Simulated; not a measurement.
## WGe2P4 monolayer in a perpendicular field

What dipole does a perpendicular field induce in the WGe2P4 monolayer, and does the gap follow? A positive field points along +c.

Method: plane-wave DFT, PBE-D3(BJ), built-in PAW (set soft_1); PAW set soft_1.

## Step 1: The structure

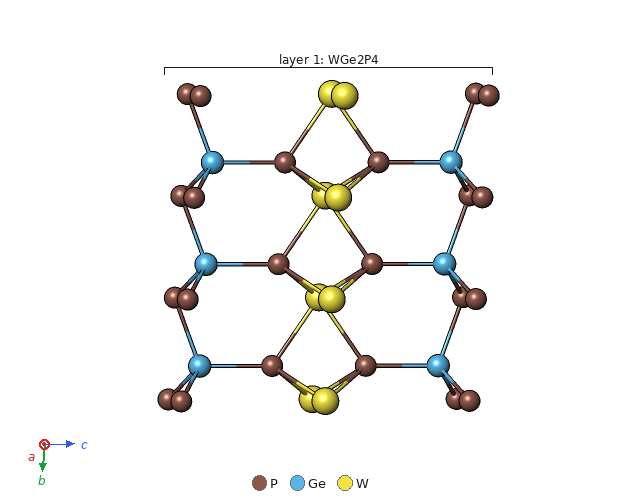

The starting structure, seen from the side, with the c axis across the page (phosphorus brown, germanium blue, tungsten yellow). 1×3×1 cells are drawn. Bonds to atoms that aren't drawn are left out. Some periodic images of atoms are drawn too.

The cell holds 7 atoms: 4 P, 2 Ge and 1 W. Cell: a = 3.580 Å, b = 3.580 Å, c = 48.448 Å, α = 90.0°, β = 90.0°, γ = 120.0°. Vacuum lies along c.

## Step 2: Relaxing the slab

The starting cell is a guess, so the in-plane lattice and the atoms are relaxed first, with the slab cut off from its images along the normal.

Input file input.yaml:

```yaml
crystal:
  lattice:
    - [3.58, 0.0, 0.0]
    - [-1.79, 3.1003709455, 0.0]
    - [0.0, 0.0, 48.4482162967]
  atoms:
    - { symbol: P, position: [0.0, 0.0, 0.4097158062] }
    - { symbol: Ge, position: [0.3333333333, 0.6666666667, 0.4252699244] }
    - { symbol: P, position: [0.3333333333, 0.6666666667, 0.4706792329] }
    - { symbol: W, position: [0.0, 0.0, 0.5] }
    - { symbol: P, position: [0.3333333333, 0.6666666667, 0.5293207671] }
    - { symbol: Ge, position: [0.3333333333, 0.6666666667, 0.5747300756] }
    - { symbol: P, position: [0.0, 0.0, 0.5902841938] }
  periodic: [true, true, false]
kpoints:
  mp_grid: { grid: [12, 12, 1] }
hamiltonian:
  xc: pbe
  dispersion: d3bj
  pseudopotentials: { kind: paw, paw: { folder: soft_1 } }
scf:
  occupations: { method: fermi_dirac, width: 0.05 }
  convergence: { dr2_threshold: 1.0e-09 }
relax:
  f_tol: 0.004
  max_steps: 90
  cell: {}
output:
  write_potential: true
  write_density: true
  volumetric_format: npy
```

Launch:

```sh
$ dft run input.yaml --threads 2 --pin off --max-ram 3072MiB --backend cpu --events-out ev --progress --plain --runs-dir out
```

Numbers of over 12 decimals in the logs are rounded to 6 here.

Output:

```text
Warning: relax.cell: scf.convergence.dr2_threshold = 1e-9 eV is looser than the 1.99148999688e-10 eV advised for a relaxation that steers and ends on the stress (1e-10 eV for each atom of the cell: 7, times the square of relax.cell.stress_2d_tol = 0.05 N/m over 18.7 Å (the atoms' height at the walk's start and 5 Å past either face), 2.667e-2 GPa, over a crystal's default 0.05). What an SCF threshold leaves in a stress goes as its square root, and in the free energy as the threshold itself, and one threshold admits the most on a small cell: [figures from the program's tests cut] Set scf.convergence.dr2_threshold to 1.99148999688e-10 eV or tighter. [rest of the remark cut]
Engine: dft, aarch64-unknown-linux-gnu
Pseudopotentials: kind: paw
Pseudopotential: P, paw, valence charge 5, recommended cutoff 420 eV (normal), soft_1/P.paw
Pseudopotential: Ge, paw, valence charge 14, recommended cutoff 420 eV (normal), soft_1/Ge.paw
Pseudopotential: W, paw, valence charge 14, recommended cutoff 420 eV (normal), soft_1/W.paw
Functional definition: PBE
  parameter kappa = 0.804
  parameter beta = 0.066725
  exchange = pbe_x(kappa = kappa, mu = beta*pi^2/3)
  correlation = pbe_c(beta = beta)
Crystal: 7 atoms, lattice volume = 537.743 Å³
Basis set: ecut = 420 eV, 10343 PW (Γ), exchange–correlation on 48×48×648 points (8 copies of the dense FFT grid, shifted against one another)
Bands: 38, of which v1, the nominal top of the filled ones, is band 31 counted from 1 (30 counted from 0)
Symmetry: 12 space group operations
Space group: P-6m2 (ITA 187), of the structure as read, at distance tolerance 8.1e-5 Å
k-points: 19 of 144 (time reversal used)
Non-local potential: P, projectors of the file, l = 0: 2, l = 1: 2, l = 2: 1
Non-local potential: Ge, projectors of the file, l = 0: 2, l = 1: 2, l = 2: 3, l = 3: 1
Non-local potential: W, projectors of the file, l = 0: 3, l = 1: 2, l = 2: 2, l = 3: 1
PAW form: soft (Blöchl's): semilocal exchange-correlation on the pseudo side does not see the compensation charge
PAW one-centre angular grid: P, 110 points (default); XC on 64 Gauss nodes
PAW one-centre angular grid: Ge, 590 points (default); XC on 64 Gauss nodes
PAW one-centre angular grid: W, 590 points (default); XC on 64 Gauss nodes
Initial density: superposition of atomic densities (neutral atoms: chi_scale 0, normalization atom)
Initial wavefunctions: pseudopotential atomic-orbital guess
Functional: x = pbe(κ = 0.804, μ = 0.219515), c = pbe(β = 0.066725)
SCF iter   1: F=—  HF=-22001.498877 eV  |F-HF|=—  |Δ(HF+E_count)|=         —  Δρ=2.47e-2  dr2=4.01e0  ethr=3.10e-3  ⟨swp⟩=17.6  Hψ=5438  notcnv=0  defer=1
preconditioner: auto → Resta (q_TF=auto, 1.903 Å⁻¹)  ε∞=2.2  [insulator: Δε(μ)=0.500 eV  Ē_g=8.448 eV  σ=0.050 eV  W_gap=0.98  n_scr=28 (ndim 8)  ℏωp=9.3 eV  f_vac=0.733  D(μ)=0.01/eV (n_scr^D=0)  ε∞_Penn≈2.2  vacuum switching on, ρ_ref=5.2e-3 e/Å³]
SCF iter   2: F=—  HF=-22000.591397 eV  |F-HF|=—  |Δ(HF+E_count)|=   9.07e-1  Δρ=1.16e-2  dr2=6.66e-1  ethr=3.10e-3  ⟨swp⟩=4.3  Hψ=1487  notcnv=0  defer=29
SCF iter   3: F=—  HF=-22000.552248 eV  |F-HF|=—  |Δ(HF+E_count)|=   3.91e-2  Δρ=4.79e-3  dr2=4.71e-1  ethr=1.07e-3  ⟨swp⟩=4.5  Hψ=1550  notcnv=0  defer=28
SCF iter   4: F=—  HF=-22000.525153 eV  |F-HF|=—  |Δ(HF+E_count)|=   2.71e-2  Δρ=3.05e-3  dr2=2.26e-1  ethr=7.60e-4  ⟨swp⟩=4.7  Hψ=1268  notcnv=0  defer=27
SCF iter   5: F=—  HF=-22000.504129 eV  |F-HF|=—  |Δ(HF+E_count)|=   2.10e-2  Δρ=8.56e-4  dr2=7.92e-3  ethr=3.65e-4  ⟨swp⟩=3.5  Hψ=1138  notcnv=0  defer=27
SCF iter   6: F=—  HF=-22000.505362 eV  |F-HF|=—  |Δ(HF+E_count)|=   1.23e-3  Δρ=4.42e-4  dr2=9.20e-4  ethr=1.28e-5  ⟨swp⟩=3.4  Hψ=1562  notcnv=0  defer=26
SCF iter   7: F=—  HF=-22000.505788 eV  |F-HF|=—  |Δ(HF+E_count)|=   4.26e-4  Δρ=1.82e-4  dr2=3.28e-4  ethr=1.48e-6  ⟨swp⟩=3.0  Hψ=1529  notcnv=0  defer=26
SCF iter   8: F=—  HF=-22000.505732 eV  |F-HF|=—  |Δ(HF+E_count)|=   5.66e-5  Δρ=4.29e-5  dr2=1.29e-5  ethr=5.28e-7  ⟨swp⟩=3.8  Hψ=1587  notcnv=0  defer=26
SCF iter   9: F=—  HF=-22000.505639 eV  |F-HF|=—  |Δ(HF+E_count)|=   9.29e-5  Δρ=1.64e-5  dr2=2.22e-6  ethr=2.09e-8  ⟨swp⟩=3.2  Hψ=1594  notcnv=0  defer=26
SCF iter  10: F=—  HF=-22000.505765 eV  |F-HF|=—  |Δ(HF+E_count)|=   1.26e-4  Δρ=3.97e-6  dr2=1.28e-7  ethr=3.57e-9  ⟨swp⟩=2.8  Hψ=1539  notcnv=0  defer=26
SCF iter  11: F=—  HF=-22000.505765 eV  |F-HF|=—  |Δ(HF+E_count)|=   5.55e-9  Δρ=1.13e-6  dr2=8.86e-9  ethr=2.07e-10  ⟨swp⟩=3.7  Hψ=1741  notcnv=0  defer=26
SCF iter  12: F=-22000.505765 eV  HF=-22000.505765 eV  |F-HF|=8.69e-10  |Δ(HF+E_count)|=  8.59e-10  Δρ=3.29e-7  dr2=5.11e-10  ethr=1.61e-12  ⟨swp⟩=11.1  Hψ=6870  notcnv=0
SCF 1 converged in 12 iterations: F = -22000.505765 eV  dr2 = 5.11e-10
  greatest PAW one-centre occupation: 0.999 electrons in one spin orbital (limit 2), on the W atom at site 3 (counted from 0), in its partial waves of l = 0
relax step   1: F+E_penalty+E_count = -22000.50576468 eV  Δ(F+E_penalty+E_count) = +0.000e0 eV  max|allowed force component| = 3.117e0 eV/Å  Δτ_max = 0.0000 Å  P = +1.901 N/m  Ω = 537.743 Å³  fix = [c, alpha, beta]  reactions: c +0.000 N/m  (12 SCF iters, accepted)
Crystal: 7 atoms, lattice volume = 529.898 Å³
Basis set: ecut = 420 eV, 10199 PW (Γ), exchange–correlation on 48×48×648 points (8 copies of the dense FFT grid, shifted against one another)
Initial density: handed on by an earlier stage of this run
Initial wavefunctions: those handed on with the density
iter 1 solved again at ethr=4.00e-4 eV; its pass at ethr=3.10e-3 eV (dr2=2.48e-1 eV) is discarded
SCF iter   1: F=—  HF=-22001.720938 eV  |F-HF|=—  |Δ(HF+E_count)|=         —  Δρ=5.23e-3  dr2=2.51e-1  ethr=4.00e-4  ⟨swp⟩=2.6  Hψ=6163  notcnv=0
preconditioner: auto → LDOS  [insulator: Δε(μ)=0.221 eV  Ē_g=8.214 eV  σ=0.050 eV  W_gap=0.77  n_scr=28 (ndim 8)  ℏωp=9.4 eV  f_vac=0.730  D(μ)=0.19/eV (n_scr^D=2)  ε∞_Penn≈2.3  β→1.0]
SCF iter   2: F=—  HF=-22001.874520 eV  |F-HF|=—  |Δ(HF+E_count)|=   1.54e-1  Δρ=5.99e-3  dr2=1.28e0  ethr=4.00e-4  ⟨swp⟩=6.7  Hψ=2230  notcnv=0  defer=1  recentre
SCF iter   3: F=—  HF=-22001.676884 eV  |F-HF|=—  |Δ(HF+E_count)|=   1.98e-1  Δρ=2.40e-3  dr2=1.28e-1  ethr=4.00e-4  ⟨swp⟩=6.1  Hψ=2117  notcnv=0  defer=27
SCF iter   4: F=—  HF=-22001.658637 eV  |F-HF|=—  |Δ(HF+E_count)|=   1.82e-2  Δρ=6.73e-4  dr2=3.71e-3  ethr=2.07e-4  ⟨swp⟩=4.3  Hψ=1248  notcnv=0  defer=27
SCF iter   5: F=—  HF=-22001.658934 eV  |F-HF|=—  |Δ(HF+E_count)|=   2.97e-4  Δρ=2.34e-4  dr2=9.05e-4  ethr=5.99e-6  ⟨swp⟩=3.5  Hψ=1577  notcnv=0  defer=27
[...]
SCF iter  10: F=—  HF=-22001.902071 eV  |F-HF|=—  |Δ(HF+E_count)|=  2.91e-11  Δρ=1.01e-6  dr2=5.17e-9  ethr=9.09e-11  ⟨swp⟩=3.4  Hψ=1730  notcnv=0  defer=23
SCF iter  11: F=-22001.902071 eV  HF=-22001.902071 eV  |F-HF|=2.47e-10  |Δ(HF+E_count)|=  4.73e-11  Δρ=2.18e-7  dr2=2.12e-10  ethr=1.61e-12  ⟨swp⟩=13.5  Hψ=6342  notcnv=0
SCF 3 converged in 11 iterations: F = -22001.902071 eV  dr2 = 2.12e-10
relax step   3: F+E_penalty+E_count = -22001.90207085 eV  Δ(F+E_penalty+E_count) = -2.432e-1 eV  max|allowed force component| = 3.376e-1 eV/Å  Δτ_max = 0.1984 Å  P = -0.850 N/m  Ω = 518.014 Å³  energy of the carried Pulay correction = +1.147e-3 eV  fix = [c, alpha, beta]  reactions: c +0.000 N/m  (11 SCF iters, accepted)
[...]
relax step   4: F+E_penalty+E_count = -22001.92170055 eV  Δ(F+E_penalty+E_count) = -1.963e-2 eV  max|allowed force component| = 8.715e-2 eV/Å  Δτ_max = 0.0538 Å  P = -0.189 N/m  Ω = 513.404 Å³  energy of the carried Pulay correction = +1.421e-3 eV  fix = [c, alpha, beta]  reactions: c +0.000 N/m  (10 SCF iters, accepted)
[...]
relax step   5: F+E_penalty+E_count = -22001.92210472 eV  Δ(F+E_penalty+E_count) = -4.042e-4 eV  max|allowed force component| = 1.677e-2 eV/Å  Δτ_max = 0.0043 Å  P = +0.026 N/m  Ω = 512.793 Å³  energy of the carried Pulay correction = +1.457e-3 eV  fix = [c, alpha, beta]  reactions: c +0.000 N/m  (8 SCF iters, accepted)
[...]
relax step   6: F+E_penalty+E_count = -22001.92211955 eV  Δ(F+E_penalty+E_count) = -1.483e-5 eV  max|allowed force component| = 1.946e-3 eV/Å  Δτ_max = 0.0006 Å  P = +0.027 N/m  Ω = 512.896 Å³  energy of the carried Pulay correction = +1.451e-3 eV  fix = [c, alpha, beta]  reactions: c +0.000 N/m  (6 SCF iters, accepted)
Initial wavefunctions: pseudopotential atomic-orbital guess (no wavefunctions were taken with the density)
iter 1 solved again at ethr=4.79e-7 eV; its pass at ethr=3.10e-3 eV (dr2=2.97e-4 eV) is discarded
SCF iter   1: F=—  HF=-22001.921014 eV  |F-HF|=—  |Δ(HF+E_count)|=         —  Δρ=2.31e-5  dr2=4.14e-7  ethr=4.79e-7  ⟨swp⟩=6.2  Hψ=8865  notcnv=0
eigensolver tolerance schedule: the retry pair's looser diagonalisation over-reported the residual by 716.61 of it (diagonalisation noise at 0.12 of the residual, at the tolerance the schedule requests for it); recorded, not acted on — ethr = c·dr2/N_el stays at c = 1.0e-1
preconditioner: auto → Resta (q_TF=auto, 1.918 Å⁻¹)  ε∞=2.4  [insulator: Δε(μ)=0.699 eV  Ē_g=8.093 eV  σ=0.050 eV  W_gap=1.00  n_scr=28 (ndim 8)  ℏωp=9.6 eV  f_vac=0.721  D(μ)=0.00/eV (n_scr^D=0)  ε∞_Penn≈2.4  vacuum switching on, ρ_ref=4.7e-3 e/Å³]
SCF iter   2: F=—  HF=-22001.921132 eV  |F-HF|=—  |Δ(HF+E_count)|=   1.18e-4  Δρ=1.22e-5  dr2=1.41e-7  ethr=6.68e-10  ⟨swp⟩=4.6  Hψ=2221  notcnv=0
SCF iter   3: F=—  HF=-22001.921133 eV  |F-HF|=—  |Δ(HF+E_count)|=   1.99e-7  Δρ=3.11e-6  dr2=1.41e-7  ethr=2.27e-10  ⟨swp⟩=3.0  Hψ=1465  notcnv=0
SCF iter   4: F=—  HF=-22001.921133 eV  |F-HF|=—  |Δ(HF+E_count)|=   1.88e-9  Δρ=1.75e-6  dr2=6.53e-8  ethr=2.27e-10  ⟨swp⟩=2.8  Hψ=1074  notcnv=0
SCF iter   5: F=—  HF=-22001.921133 eV  |F-HF|=—  |Δ(HF+E_count)|=   4.11e-9  Δρ=6.65e-7  dr2=6.99e-9  ethr=1.05e-10  ⟨swp⟩=2.1  Hψ=947  notcnv=0
SCF iter   6: F=-22001.921133 eV  HF=-22001.921133 eV  |F-HF|=1.86e-10  |Δ(HF+E_count)|=  1.56e-10  Δρ=2.05e-7  dr2=1.75e-10  ethr=1.61e-12  ⟨swp⟩=15.6  Hψ=7110  notcnv=0
SCF 7 converged in 6 iterations: F = -22001.921133 eV  dr2 = 1.75e-10
relax step   7: F+E_penalty+E_count = -22001.92113260 eV  Δ(F+E_penalty+E_count) = +9.870e-4 eV  max|allowed force component| = 1.798e-3 eV/Å  Δτ_max = 0.0000 Å  P = +0.009 N/m  Ω = 512.896 Å³  fix = [c, alpha, beta]  reactions: c +0.000 N/m  stress off target by 8.65e-3 N/m on what of the cell is left free  SCF on the basis re-selected at this cell (its energy is not comparable with the rows above)  (6 SCF iters)
basis re-selected at this cell: Δ(F+E_penalty+E_count) = +9.870e-4 eV, ΔP = -0.018 N/m vs the last step (what re-selecting the basis moved, of the pressure what is left beyond the Pulay correction that the steps carried, after the strain that the cell walked since its last selection, with what the two solves' SCF thresholds leave and, on support functions, any second-order correction that the steps lacked; it is no m [...]
WARN: The output density's exchange-correlation potential varies sharply where the density is thin. Do not read a vacuum level from v_tot or v_xc, or from such a field of the output density. On a cell that repeats whose density bears no net charge and no dipole along the vacuum's axis use v_es (v_loc + v_h of the components); under efield.dipole_correction with no amplitude use v_es + v_field, which holds any externa [...]
SCF converged after 6 iterations
Free energy (F): -22001.921133 eV
Harris-Foulkes:  -22001.921133 eV  (|F-HF|=1.86e-10)
Internal energy: -22001.921099 eV  (E = F + TS)
E sigma→0 (E₀):  -22001.921116 eV
Entropy (-TS):   -0.000034 eV (-0.005 meV/atom)
Fermi energy:    -5.008290 eV
--- Per-component energies (eV) ---
  E_band       = -1376.267397
  E_kinetic    = 883.822888
  E_local      = -280773.174160  (includes V_loc(G=0)·N_el)
  E_nonlocal   = 542.944471
  E_hartree    = 139677.944941
  E_xc         = -702.518645
  E_vxc        = -605.654625  (∫ρ·V_xc dr)
  E_paw        = -14839.693082  (= ΣΔE_a)
  E_vpaw       = -780.095286  (= ΣTr[D̂ρ^β])
  E_aug_tail   = 0.000182  (compensation charges beyond the density's cutoff)
  E_ewald      = 133211.155283
  E_disp       = -2.402977  (pairwise vdW)
  E_smearing   = -0.000034  (= −TS)
  E_closure    = -0.000000  (closes the sum)
  Σ components = -22001.921133   (vs F -22001.921133, Δ=0.00e0)
--- Forces (eV/Å), atoms counted from 1 ---
  atom   1  P     -0.00000000    -0.00000000    -0.00106543
  atom   2  Ge     0.00000000    -0.00000000    -0.00179813
  atom   3  P      0.00000000    -0.00000000     0.00138593
  atom   4  W     -0.00000000     0.00000000     0.00000000
  atom   5  P      0.00000000    -0.00000000    -0.00138593
  atom   6  Ge     0.00000000     0.00000000     0.00179813
  atom   7  P     -0.00000000    -0.00000000     0.00106543
  max |Σ_I F_I| component: 4.46e-16 eV/Å
--- 2D stress c σ (N/m, compression-positive) ---
        0.008645       0.000000       0.000000
        0.000000       0.008645       0.000000
        0.000000       0.000000       0.000000
  P = ½ c Tr σ = 0.0086 N/m
--- Band table (eV; the first three rows and the last of 19) ---
  k-point 0: bands = [... 27 lower, -5.7217, -5.6769, -5.6769, -5.4509, -2.4739, -2.4739, -2.3203, -2.2628, ... 3 higher]
  k-point 1: bands = [... 27 lower, -6.1627, -5.9304, -5.8778, -5.4402, -2.7125, -2.5489, -2.2795, -2.1039, ... 3 higher]
  k-point 2: bands = [... 27 lower, -6.3910, -6.3263, -6.2733, -5.6307, -3.1249, -3.0376, -2.3025, -2.1712, ... 3 higher]
  k-point 18: bands = [... 27 lower, -8.0122, -7.0295, -6.3705, -5.3719, -4.6732, -4.0688, -3.4045, -2.7696, ... 3 higher]
  the weakly bound empty levels are not read free of the cell's end (no_gap_told)
--- Relaxed structure (6 steps of the walk, 6 accepted, 1 SCFs on fresh bases) ---
  F+E_penalty+E_count = -22001.92113260 eV   max|allowed force component| = 1.798e-3 eV/Å   (the final SCF, on the basis selected at the relaxed cell)
  cell:  # Å, volume = 512.8955 Å³
    - [3.496313, 0, 0.0]
    - [-1.748156, 3.027895, 0.0]
    - [0.0, 0.0, 48.4482162967]
  atoms:
    - { symbol: P, position: [1.0573552618554981e-17, -5.135725556199064e-17, 0.400386] }
    - { symbol: Ge, position: [0.333333, 0.666667, 0.423295] }
    - { symbol: P, position: [0.333333, 0.666667, 0.471185] }
    - { symbol: W, position: [1.0573552618554981e-17, -5.135725556199064e-17, 0.5] }
    - { symbol: P, position: [0.333333, 0.666667, 0.528815] }
    - { symbol: Ge, position: [0.333333, 0.666667, 0.576705] }
    - { symbol: P, position: [1.0573552618554981e-17, -5.135725556199064e-17, 0.599614] }
```

It took 2.9 min on 2 threads of Arm Neoverse V1, shared host; peak memory 0.82 GiB; 5.8 min of CPU time.

Step by step:

```tsv
step	energy less that of the first step (eV)	largest force component (eV/Å)	volume (Å³)
1	0.0000	3.1167	537.74
2	-1.1531	1.0997	529.90
3	-1.3963	0.3376	518.01
4	-1.4159	0.0871	513.40
5	-1.4163	0.0168	512.79
6	-1.4164	0.0019	512.90
7*	-1.4154	0.0018	512.90
```

Relaxation steps marked * repeat the geometry before them on a plane-wave basis chosen anew for their cell, so energy and pressure can jump there.

Forces are held to the 12 operations that the run works with; a distortion that breaks them can't arise in this run.

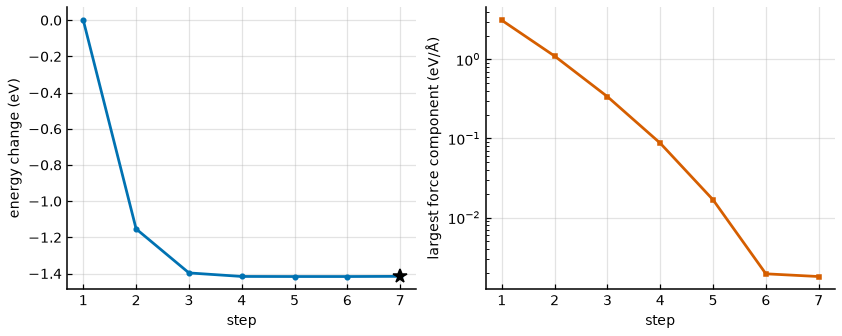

Energy and largest force along the relaxation. Stars mark steps on a basis chosen anew.

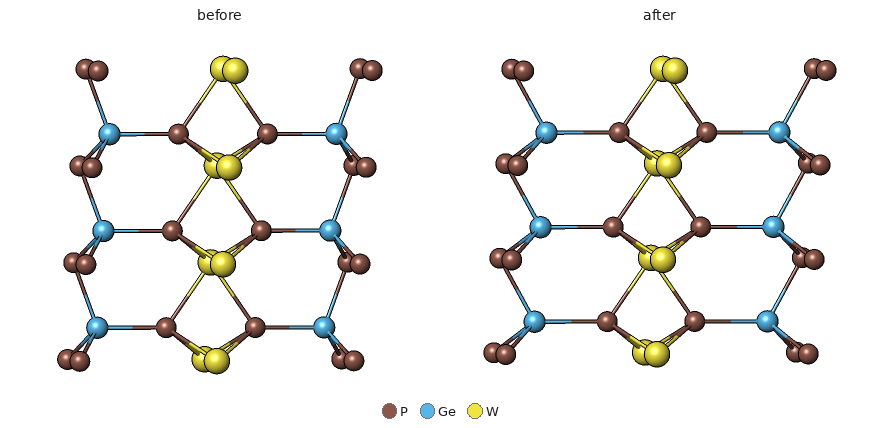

The structure before and after the relaxation, drawn at the same scale. Bonds to atoms that aren't drawn are left out.

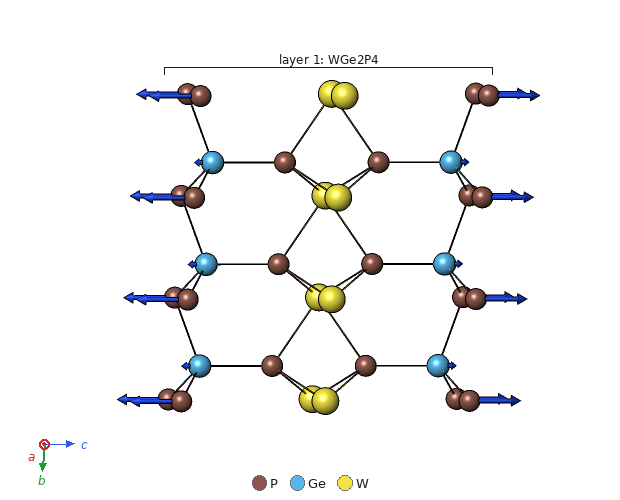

Displacements in the relaxation, exaggerated, measured against the changing cell; the longest in the cell stands for 0.45 Å. Bonds to atoms that aren't drawn are left out. 1×3×1 cells are drawn. Some periodic images of atoms are drawn too.

```tsv
cell as run	before	after	change
a (Å)	3.580	3.496	-2.3 %
b (Å)	3.580	3.496	-2.3 %
```

The atoms that moved most (Å, along periodic axes as changes of fractional coordinates times the final cell, across vacuum about the mean position):

```tsv
atom	dx	dy	dz	length
P7	0.000	0.000	0.452	0.452
P1	0.000	0.000	-0.452	0.452
Ge2	0.000	0.000	-0.096	0.096
Ge6	0.000	0.000	0.096	0.096
P3	0.000	0.000	0.024	0.024
P5	0.000	0.000	-0.024	0.024
```

The relaxed structure:

```cif
data_structure
_symmetry_space_group_name_H-M 'P 1'
_symmetry_Int_Tables_number 1
_cell_length_a 3.4963
_cell_length_b 3.4963
_cell_length_c 48.4482
_cell_angle_alpha 90.000
_cell_angle_beta 90.000
_cell_angle_gamma 120.000
_cell_volume 512.90
loop_
_atom_site_label
_atom_site_type_symbol
_atom_site_fract_x
_atom_site_fract_y
_atom_site_fract_z
_atom_site_occupancy
P1 P 0.00000 0.00000 0.40039 1
Ge2 Ge 0.33333 0.66667 0.42330 1
P3 P 0.33333 0.66667 0.47118 1
W4 W 0.00000 0.00000 0.50000 1
P5 P 0.33333 0.66667 0.52882 1
Ge6 Ge 0.33333 0.66667 0.57670 1
P7 P 0.00000 0.00000 0.59961 1
```

The lattice constant a goes from 3.580 to 3.496 Å.

[end of part 1 of 2]

[Logs are printed without paths, hosts, clocks, repeated set-up lines and the standing remarks that a program may print on its own settings, such as how far it seeks lower states.]

[Hosts, paths, dates, database ids (printed as entryN), source tags and the programs' standing remarks are cut or masked in the printed files.]

[Maps of the electrostatic potential energy from the program leave out the sawtooth potential of an applied field or a dipole correction, so their vacuum need not be flat; planar profiles and work functions include it.]
